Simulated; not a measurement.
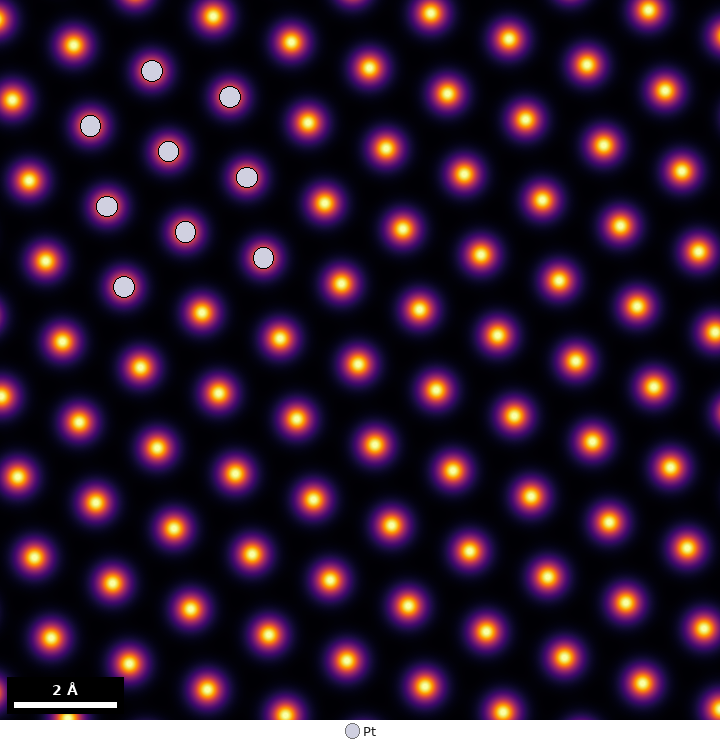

Map of the projected electrostatic potential of Pt (Fm-3m, No. 225) along [111]. Computed as the sum of neutral-atom potentials (tabulated electron scattering factors, B = 0.5 Å²) projected along the beam and smoothed by 0.25 Å; brighter is more positive. Atomic positions: the geometry given to an electronic-structure calculation, possibly off equilibrium.

Coloured dots in one corner mark the columns of the model.

**Describe what the image shows.**

The columns repeat on a hexagonal net with a repeat of 1.60 Å (plane group p6mm). All columns are alike (Pt). The shortest distance between visible columns is 1.60 Å in projection. Along the beam the structure repeats every 6.79 Å (by the cell; the image doesn't show it).

**What mean inner potential do neutral atoms give for this crystal?**

About 34 V (the sum of the forward scattering factors over the cell volume; bonding usually lowers the true value).

Time and hardware: the PBEsol single point behind this took 2.6 s of wall time on 4 threads (processor not recorded). The program was a development build.
